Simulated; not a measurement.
# Alloy of SnO2 and TiO2 (1 of 24 Sn sites exchanged), 72 atoms

How does this alloy cell relax, and what gap do PBEsol and HSE06 give?

Program: an electronic-structure code, PAW, plane waves. These are calculated values, not measurements.

### Step 1. Starting point

72 atoms (23 Sn, 1 Ti, 48 O); a = 9.517 Å, b = 9.517 Å, c = 9.587 Å, α = 90.00°, β = 90.00°, γ = 90.00°. All atoms were shaken off their sites by about 0.02 Å along each axis.

The runs, in order: (2) PBEsol cell relaxation at the single k point (¼, ¼, ¼), on 7 threads of Arm Neoverse-V2; (3) HSE06 single point at the Γ point alone, on 7 threads of Arm Neoverse-V2.

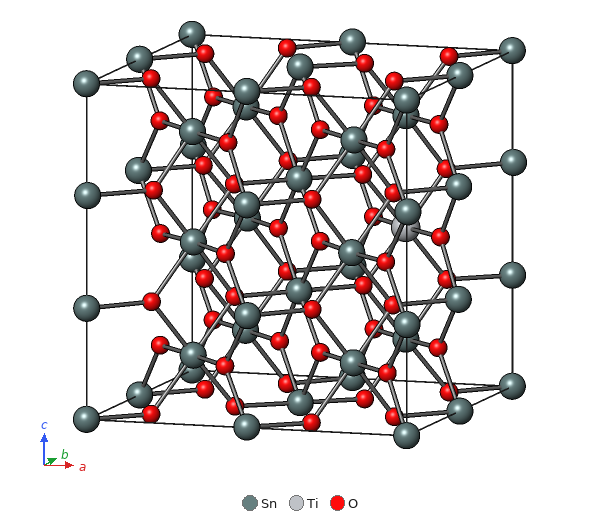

Start, viewed slightly off an axis; tin teal, titanium light grey, oxygen red. Atoms on faces are repeated.

### Step 2. PBEsol relaxation of the cell and the positions

Contents of in.yaml:

```yaml
crystal:
  lattice:
    - [9.516776, 0.000000, 0.000000]
    - [0.000000, 9.516776, 0.000000]
    - [0.000000, 0.000000, 9.587122]
  atoms:
    - { symbol: Sn, position: [0.999115, 0.000504, 0.000454] }
    - { symbol: Sn, position: [0.000527, 0.998717, 0.331636] }
    - { symbol: Sn, position: [0.003197, 0.999710, 0.667596] }
    - { symbol: Sn, position: [0.001025, 0.498358, 0.000194] }
    - { symbol: Sn, position: [0.995573, 0.499919, 0.332883] }
    - { symbol: Sn, position: [0.996541, 0.500488, 0.668383] }
    - { symbol: Sn, position: [0.499380, 0.001960, 0.001812] }
    - { symbol: Sn, position: [0.501474, 0.000948, 0.333699] }
    - { symbol: Sn, position: [0.499593, 0.000991, 0.663933] }
    - { symbol: Sn, position: [0.501558, 0.500890, 0.001015] }
    - { symbol: Sn, position: [0.497932, 0.499009, 0.334050] }
    - { symbol: Sn, position: [0.498899, 0.496922, 0.668300] }
    - { symbol: Sn, position: [0.250211, 0.250005, 0.166980] }
    - { symbol: Sn, position: [0.250325, 0.250664, 0.504559] }
    - { symbol: Sn, position: [0.248233, 0.249290, 0.833338] }
    - { symbol: Sn, position: [0.248432, 0.750526, 0.167599] }
    - { symbol: Sn, position: [0.253390, 0.752657, 0.501890] }
    - { symbol: Sn, position: [0.250143, 0.750912, 0.833265] }
    - { symbol: Sn, position: [0.749903, 0.250587, 0.168616] }
    - { symbol: Sn, position: [0.746955, 0.244857, 0.497424] }
    - { symbol: Sn, position: [0.752595, 0.248400, 0.833088] }
    - { symbol: Sn, position: [0.749508, 0.749192, 0.165851] }
    - { symbol: Sn, position: [0.750115, 0.748903, 0.831691] }
    - { symbol: Ti, position: [0.749677, 0.746753, 0.499067] }
    - { symbol: O, position: [0.150728, 0.151635, 0.000819] }
    - { symbol: O, position: [0.152432, 0.151658, 0.336120] }
    - { symbol: O, position: [0.157114, 0.156382, 0.667958] }
    - { symbol: O, position: [0.154296, 0.651397, 0.001773] }
    - { symbol: O, position: [0.153938, 0.648823, 0.332431] }
    - { symbol: O, position: [0.150508, 0.648094, 0.668996] }
    - { symbol: O, position: [0.651547, 0.151969, 0.999567] }
    - { symbol: O, position: [0.653046, 0.154316, 0.337229] }
    - { symbol: O, position: [0.653228, 0.153352, 0.665287] }
    - { symbol: O, position: [0.652121, 0.654219, 0.996823] }
    - { symbol: O, position: [0.647436, 0.655579, 0.334800] }
    - { symbol: O, position: [0.648113, 0.649298, 0.665950] }
    - { symbol: O, position: [0.348337, 0.347850, 0.005561] }
    - { symbol: O, position: [0.347716, 0.345973, 0.332601] }
    - { symbol: O, position: [0.347270, 0.344426, 0.667735] }
    - { symbol: O, position: [0.347452, 0.844824, 0.999477] }
    - { symbol: O, position: [0.347065, 0.845772, 0.334008] }
    - { symbol: O, position: [0.349134, 0.848281, 0.663203] }
    - { symbol: O, position: [0.846377, 0.346702, 0.998541] }
    - { symbol: O, position: [0.842570, 0.346178, 0.331020] }
    - { symbol: O, position: [0.845098, 0.345887, 0.665360] }
    - { symbol: O, position: [0.852244, 0.847384, 0.998385] }
    - { symbol: O, position: [0.845894, 0.845044, 0.334218] }
    - { symbol: O, position: [0.843299, 0.846128, 0.663643] }
    - { symbol: O, position: [0.096821, 0.402351, 0.166996] }
    - { symbol: O, position: [0.097641, 0.403058, 0.499741] }
    - { symbol: O, position: [0.096479, 0.400809, 0.835697] }
    - { symbol: O, position: [0.096714, 0.902936, 0.168303] }
    - { symbol: O, position: [0.094020, 0.903472, 0.496708] }
    - { symbol: O, position: [0.098295, 0.902733, 0.833121] }
    - { symbol: O, position: [0.597297, 0.401993, 0.169958] }
    - { symbol: O, position: [0.595400, 0.405894, 0.500249] }
    - { symbol: O, position: [0.596599, 0.402557, 0.833576] }
    - { symbol: O, position: [0.599157, 0.903616, 0.165896] }
    - { symbol: O, position: [0.597852, 0.902333, 0.500585] }
    - { symbol: O, position: [0.597286, 0.903229, 0.831306] }
    - { symbol: O, position: [0.400114, 0.095379, 0.165149] }
    - { symbol: O, position: [0.402010, 0.095695, 0.499492] }
    - { symbol: O, position: [0.407803, 0.101152, 0.830087] }
    - { symbol: O, position: [0.405594, 0.596855, 0.165294] }
    - { symbol: O, position: [0.401827, 0.597264, 0.501802] }
    - { symbol: O, position: [0.401615, 0.596331, 0.837003] }
    - { symbol: O, position: [0.906606, 0.097816, 0.168276] }
    - { symbol: O, position: [0.902894, 0.093827, 0.499463] }
    - { symbol: O, position: [0.901751, 0.099361, 0.834602] }
    - { symbol: O, position: [0.900469, 0.596876, 0.169736] }
    - { symbol: O, position: [0.907388, 0.598235, 0.499656] }
    - { symbol: O, position: [0.903332, 0.596608, 0.835294] }
  symmetry: { detect: false }
kpoints:
  mp_grid: { grid: [1, 1, 1], shift: [0.25, 0.25, 0.25] }
hamiltonian:
  xc: pbesol
scf:
  occupations: { method: fermi_dirac, width: 0.01 }
relax:
  f_tol: 0.03
  max_steps: 80
  escape_saddle: false
  adjacent_minimum: "off"
  cell: { fix: [alpha, beta, gamma] }
output:
  forces: true
  eigenvalues: true
  populations: true
```

Command:

```bash
$ dft run in.yaml --threads 7 --pin off --max-ram 26600MiB --runs-dir r --events-out ev --progress --plain
```

The log of this run was not kept. Its report gave:

| item | value |
| --- | --- |
| plane waves | 17009 |
| k points | 1 |
| bands | 383 |
| electrons | 622 |
| SCF iterations of the last step | 4 |
| free energy (eV) | -166244.7535 |
| E at zero smearing (eV) | -166244.7535 |
| Fermi energy (eV) | 10.088 |
| largest force (eV/Å) | 0.003 on atom 71 |
| pressure (GPa) | 0.00 |

Wall time 96 s (7 threads of Arm Neoverse-V2, shared host); peak memory 2.2 GiB.

The walk (solves on a freshly chosen basis count as rows, and their energies jump a little):

```csv
accepted step,energy change (eV),largest force component (eV/Å),SCF cycles,pressure (GPa)
1,0.000,1.639,10,1.08
2,-0.863,0.498,8,-0.08
3,-0.976,0.070,7,-0.04
4,-0.978,0.006,6,0.02
5,-0.997,0.006,6,0.05
6,-0.996,0.003,7,0.00
7,-0.996,0.003,4,0.00
```

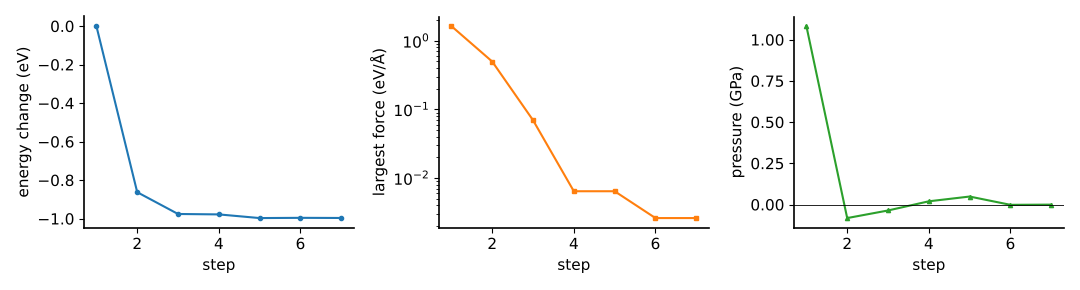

Energy, largest force component and pressure along the relaxation.

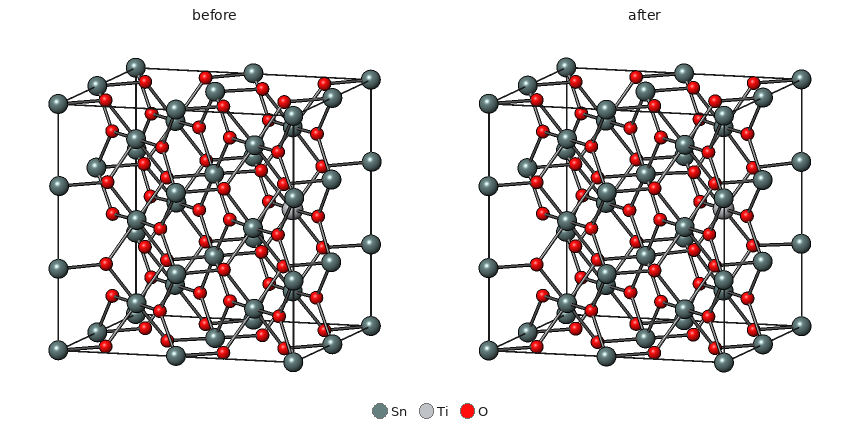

The cell before and after the relaxation.

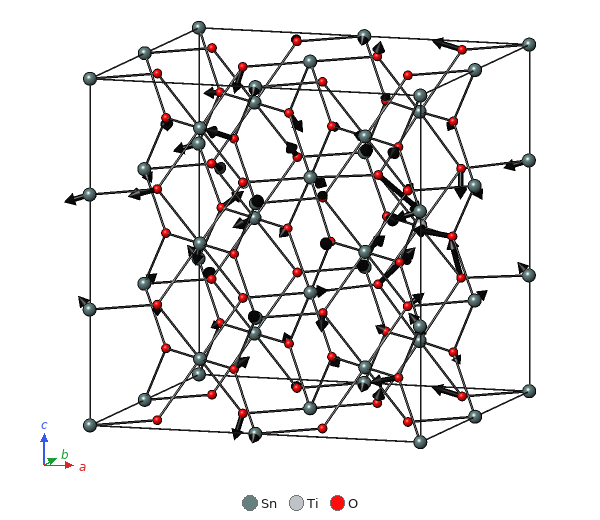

The relaxed cell; black arrows show the larger shifts of the atoms, drawn 14 times longer.

|  | before | after | change |
| --- | --- | --- | --- |
| a (Å) | 9.517 | 9.524 | +0.08 % |
| b (Å) | 9.517 | 9.523 | +0.07 % |
| c (Å) | 9.587 | 9.607 | +0.20 % |
| volume (Å³/atom) | 12.060 | 12.101 | +0.35 % |

Bonds in the relaxed cell, counted within a distance cut:

```csv
pair,count,mean (Å),spread (Å),least,most
O–Sn,138,2.068,0.008,2.051,2.093
O–Ti,6,1.983,0.010,1.975,1.998
```

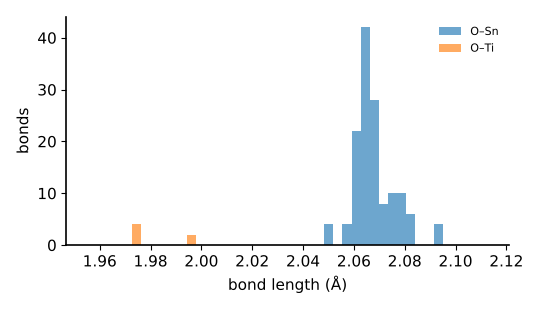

Spread of the bond lengths.

Spacing of the frontier levels at the single k point (¼, ¼, ¼): 2.31 eV (8.931 to 11.246 eV).

### Step 3. HSE06 single point

Contents of in.yaml:

```yaml
crystal:
  lattice:
    - [9.523939, 0.000000, 0.000000]
    - [0.000000, 9.523095, 0.000000]
    - [0.000000, 0.000000, 9.606661]
  atoms:
    - { symbol: Sn, position: [0.999239, 0.999059, 0.000234] }
    - { symbol: Sn, position: [0.998386, 0.998196, 0.334423] }
    - { symbol: Sn, position: [0.998373, 0.998181, 0.666053] }
    - { symbol: Sn, position: [0.999992, 0.499435, 0.000232] }
    - { symbol: Sn, position: [0.997987, 0.501446, 0.334939] }
    - { symbol: Sn, position: [0.997992, 0.501453, 0.665525] }
    - { symbol: Sn, position: [0.499627, 0.999794, 0.000233] }
    - { symbol: Sn, position: [0.501631, 0.997795, 0.334939] }
    - { symbol: Sn, position: [0.501635, 0.997803, 0.665527] }
    - { symbol: Sn, position: [0.500382, 0.500192, 0.000232] }
    - { symbol: Sn, position: [0.501239, 0.501054, 0.334410] }
    - { symbol: Sn, position: [0.501223, 0.501040, 0.666049] }
    - { symbol: Sn, position: [0.249807, 0.249616, 0.167439] }
    - { symbol: Sn, position: [0.249809, 0.249621, 0.500234] }
    - { symbol: Sn, position: [0.249810, 0.249621, 0.833028] }
    - { symbol: Sn, position: [0.249815, 0.749619, 0.167138] }
    - { symbol: Sn, position: [0.249815, 0.749625, 0.500233] }
    - { symbol: Sn, position: [0.249798, 0.749621, 0.833330] }
    - { symbol: Sn, position: [0.749806, 0.249629, 0.167140] }
    - { symbol: Sn, position: [0.749810, 0.249629, 0.500234] }
    - { symbol: Sn, position: [0.749809, 0.249611, 0.833328] }
    - { symbol: Sn, position: [0.749819, 0.749626, 0.169462] }
    - { symbol: Sn, position: [0.749808, 0.749616, 0.831008] }
    - { symbol: Ti, position: [0.749794, 0.749612, 0.500236] }
    - { symbol: O, position: [0.152566, 0.152552, 0.000227] }
    - { symbol: O, position: [0.152381, 0.152358, 0.333642] }
    - { symbol: O, position: [0.152361, 0.152335, 0.666827] }
    - { symbol: O, position: [0.153234, 0.652348, 0.000237] }
    - { symbol: O, position: [0.151673, 0.653751, 0.333728] }
    - { symbol: O, position: [0.151684, 0.653773, 0.666733] }
    - { symbol: O, position: [0.652365, 0.153215, 0.000236] }
    - { symbol: O, position: [0.653771, 0.151641, 0.333732] }
    - { symbol: O, position: [0.653791, 0.151654, 0.666730] }
    - { symbol: O, position: [0.653282, 0.653268, 0.000194] }
    - { symbol: O, position: [0.655515, 0.655474, 0.342711] }
    - { symbol: O, position: [0.655500, 0.655457, 0.657905] }
    - { symbol: O, position: [0.347047, 0.346694, 0.000241] }
    - { symbol: O, position: [0.347253, 0.346899, 0.333639] }
    - { symbol: O, position: [0.347231, 0.346879, 0.666828] }
    - { symbol: O, position: [0.346373, 0.846894, 0.000232] }
    - { symbol: O, position: [0.347934, 0.845481, 0.333735] }
    - { symbol: O, position: [0.347957, 0.845491, 0.666739] }
    - { symbol: O, position: [0.847257, 0.346013, 0.000232] }
    - { symbol: O, position: [0.845829, 0.347593, 0.333739] }
    - { symbol: O, position: [0.845841, 0.347615, 0.666735] }
    - { symbol: O, position: [0.846340, 0.845984, 0.000272] }
    - { symbol: O, position: [0.844115, 0.843779, 0.342546] }
    - { symbol: O, position: [0.844100, 0.843761, 0.657772] }
    - { symbol: O, position: [0.096105, 0.403505, 0.167860] }
    - { symbol: O, position: [0.095885, 0.403687, 0.500234] }
    - { symbol: O, position: [0.096092, 0.403493, 0.832603] }
    - { symbol: O, position: [0.095316, 0.901535, 0.167481] }
    - { symbol: O, position: [0.098747, 0.904089, 0.500231] }
    - { symbol: O, position: [0.095246, 0.901458, 0.832989] }
    - { symbol: O, position: [0.598154, 0.404368, 0.167480] }
    - { symbol: O, position: [0.595488, 0.400832, 0.500235] }
    - { symbol: O, position: [0.598079, 0.404298, 0.832984] }
    - { symbol: O, position: [0.597550, 0.901975, 0.167279] }
    - { symbol: O, position: [0.601533, 0.898008, 0.500234] }
    - { symbol: O, position: [0.597586, 0.902013, 0.833187] }
    - { symbol: O, position: [0.403528, 0.095748, 0.167858] }
    - { symbol: O, position: [0.403732, 0.095553, 0.500233] }
    - { symbol: O, position: [0.403514, 0.095737, 0.832609] }
    - { symbol: O, position: [0.404375, 0.597790, 0.167480] }
    - { symbol: O, position: [0.400863, 0.595145, 0.500236] }
    - { symbol: O, position: [0.404303, 0.597712, 0.832985] }
    - { symbol: O, position: [0.901546, 0.094951, 0.167485] }
    - { symbol: O, position: [0.904115, 0.098400, 0.500233] }
    - { symbol: O, position: [0.901471, 0.094881, 0.832984] }
    - { symbol: O, position: [0.902016, 0.597210, 0.167275] }
    - { symbol: O, position: [0.898123, 0.601272, 0.500232] }
    - { symbol: O, position: [0.902054, 0.597248, 0.833191] }
kpoints:
  mp_grid: { grid: [1, 1, 1] }
hamiltonian:
  xc: hse06
scf:
  occupations: { method: fermi_dirac, width: 0.01 }
output:
  forces: true
  eigenvalues: true
  populations: true
  eigenstates: { kpoints: [[0, 0, 0]], e_range: [-6.0, 6.0], localisation: true }
```

Command:

```bash
$ dft run in.yaml --threads 7 --pin off --max-ram 26600MiB --runs-dir r --events-out ev --progress --plain
```

From the report of the run (the log itself wasn't saved):

```
                   item             value
            plane waves             17009
               k points                 1
                  bands               383
              electrons               622
         SCF iterations                20
   outer exchange loops                 3
       free energy (eV)      -168380.3529
E at zero smearing (eV)      -168380.3529
      Fermi energy (eV)             9.395
   largest force (eV/Å)  0.179 on atom 35
```

It took 5.5 min on 7 threads of Arm Neoverse-V2, shared host; peak memory 6.3 GiB.

At the Γ point alone the filled levels end at 7.923 eV and the empty ones begin at 10.868 eV, a spacing of 2.94 eV.

Frontier states and how far they spread:

```
level (eV)  spin  filling  atoms sharing it  main element  its share  largest atom
     -0.57  both     2.00              33.4             O       0.97             –
     -0.56  both     2.00              23.0             O       0.97    O59 (0.12)
     -0.53  both     2.00              23.5             O       0.97    O71 (0.10)
      0.00  both     2.00              45.3             O       0.99             –
      2.94  both     0.00              65.6             O       0.53             –
```

The largest force by HSE06 is 0.18 eV/Å, on O35: the geometry is not this level's minimum.

### Step 4. Results

| level | time | k points | top filled to lowest empty (eV) |
| --- | --- | --- | --- |
| PBEsol, relaxation | 96 s (7 CPU threads) | (¼, ¼, ¼) | 2.31 |
| HSE06 | 5.5 min (7 CPU threads) | Γ | 2.94 |

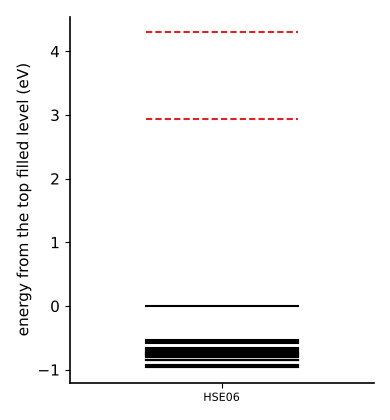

Levels near the gap by HSE06: filled black, empty red and dashed.

```
     quantity                                                                      value
   relaxation                                           7 recorded steps, 1.00 eV gained
largest shift                                                               0.12 Å (O36)
 relaxed cell  a = 9.524 Å, b = 9.523 Å, c = 9.607 Å, α = 90.00°, β = 90.00°, γ = 90.00°
   mean bonds                                                   O–Sn 2.068, O–Ti 1.983 Å
```

The relaxation lowers the energy by 1.00 eV; the largest shift is 0.12 Å (O36), while the volume changes by +0.3 %. The mean lengths of the listed bonds run from O–Ti 1.98 Å to O–Sn 2.07 Å. Rows on different k points differ by sampling as well as by level. With one k point the spacing samples only the states that fold onto it, so it can exceed the gap over the zone.
